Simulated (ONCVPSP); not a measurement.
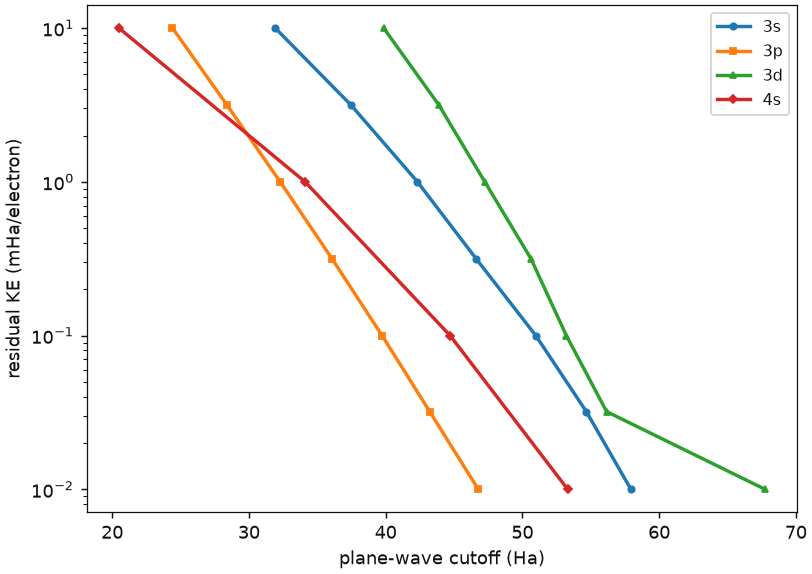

Residual kinetic energy of the pseudo-waves (the first of each channel, and further valence shells) beyond the plane-wave cutoff, as the generator prints it.

```
Element                 : Mn (Z = 25)
Generator               : ONCVPSP 4.0.1
Type                    : optimised norm-conserving Vanderbilt (ONCV)
Functional              : PW91
Relativity              : scalar-relativistic
Frozen core             : [Ne]
Valence charge          : 15
Reference configuration : 3s2 3p6 3d5 4s2
Partial waves           : 3s+4s: rc 1.30 bohr, ncon 4, nbas 7, qcut 12 1/bohr, 2 projectors; 3p: rc 1.35 bohr, ncon 4, nbas 7, qcut 11.8 1/bohr, 1 projector; 3d: rc 1.30 bohr, ncon 3, nbas 8, qcut 10.8 1/bohr, local
Local potential         : the d channel
Core correction         : polynomial model core, fcfact 0.6
```

Read the cutoffs for an error of 1 mHa per electron.

3d: 47 Ha; 3s: 42 Ha; 4s: 34 Ha; 3p: 32 Ha.

Which cutoffs does the potential need for its occupied states?

47 Ha for 1 mHa and 53 Ha for 0.1 mHa per electron. The first is set by 3d.

The potential isn't sound: its ghost test gives GHOST(-) flagged for s at -24.4 eV; no localised positive-energy state flagged.

The ONCVPSP run behind this took 3 s (wall time) on one thread (processor not recorded).
